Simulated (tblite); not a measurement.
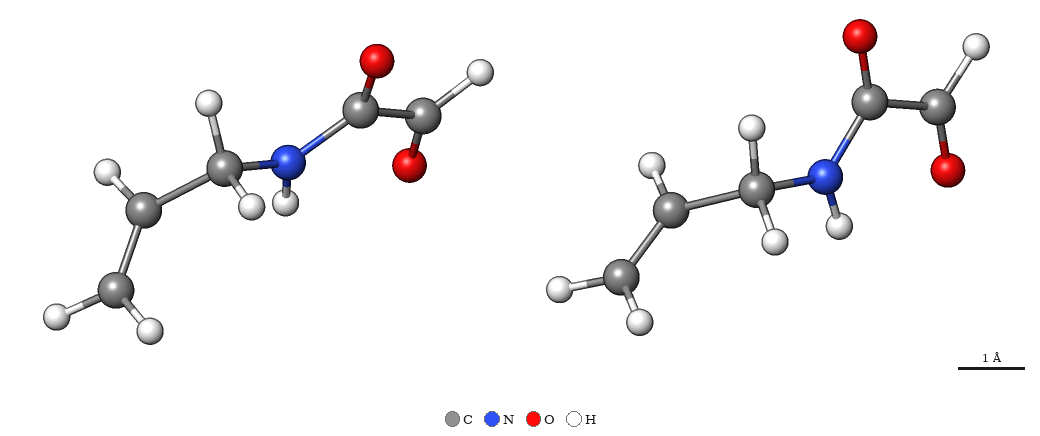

Two geometries of C5H7NO2, drawn at one scale. One is the start of a relaxation, the other its converged end. Style: ball-and-stick. Shown from a free direction.

Level of theory: GFN2-xTB geometry optimisation, gas phase (tblite). 

**Which geometry has the lower energy?**

The right one is the relaxed one. Over 123 geometry steps the energy falls by 14.4 kJ/mol. The atom that moves furthest after the best rigid fit is an O atom (0.78 Å). Largest moves by element: O 0.78 Å, H 0.70 Å, C 0.38 Å, N 0.37 Å. Some distances before and after: C–N 1.376 → 1.342 Å, C–N 1.425 → 1.445 Å, C–C 1.335 → 1.319 Å, C–O 1.216 → 1.201 Å. Bond angles that change, for instance: N–C–H 110.4° → 106.0°, C–C–N 107.8° → 111.5°, C–N–H 121.1° → 118.7°. Groups turn about C–N by about 40°. The run took 1.1 s on 1 thread of Arm Neoverse N1, on a shared host.
